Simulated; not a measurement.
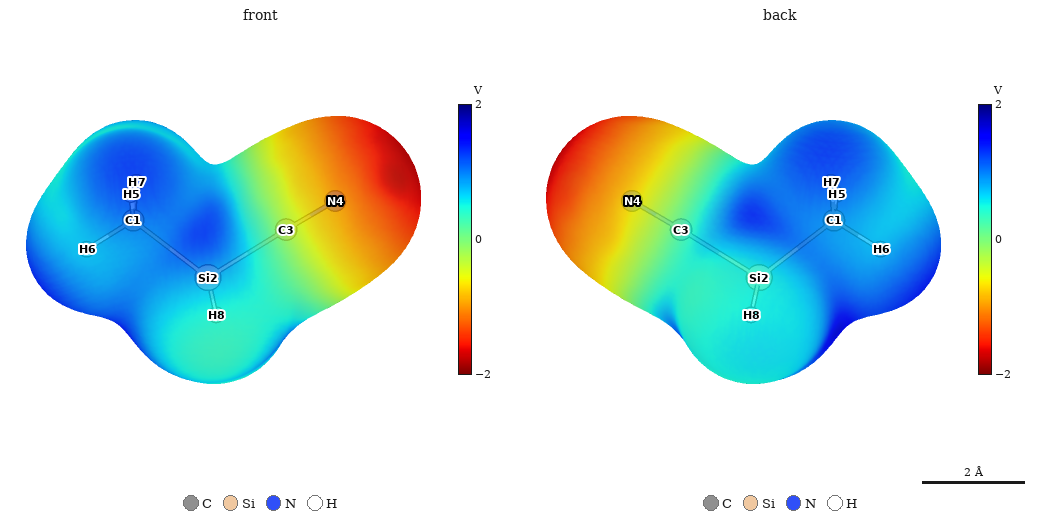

Figure. C2H4NSi (SMILES C[SiH]C#N) (doublet). The molecular electrostatic potential painted on the density surface at 0.002 e/bohr³, seen from the front and from behind; the colour scale runs from red (negative) to blue (positive).

Geometry: PBE0-D4/def2-TZVP.

All numbers below come from UKS PBE0-D4/def2-TZVPP.

```yaml
atoms:
  - { symbol: C, position_ang: [-0.6430, 0.9186, -0.3579] }
  - { symbol: Si, position_ang: [0.0651, -0.2845, 0.8765] }
  - { symbol: C, position_ang: [1.4923, -1.1836, 0.1465] }
  - { symbol: N, position_ang: [2.4389, -1.6985, -0.2691] }
  - { symbol: H, position_ang: [0.1215, 1.6237, -0.6880] }
  - { symbol: H, position_ang: [-1.4647, 1.4807, 0.0898] }
  - { symbol: H, position_ang: [-1.0227, 0.3841, -1.2332] }
  - { symbol: H, position_ang: [-0.8953, -1.2976, 1.3795] }
```

Where is the surface potential most negative and most positive?

Answer. The most negative region (about −1.8 V) lies over N4, the most positive (about +1.6 V) over Si2. N4 is a likely acceptor of a hydrogen bond.

Time and hardware: the PBE0-D4/def2-TZVPP single point behind this (8 atoms in its input) took 4.1 s of wall time on 2 threads of AMD EPYC 7R13. The command was `dft run in.yaml --threads 2 --pin off --events-out ev --progress --plain --max-ram 20480MiB --backend cpu`. The host was shared, and the program was a development build.
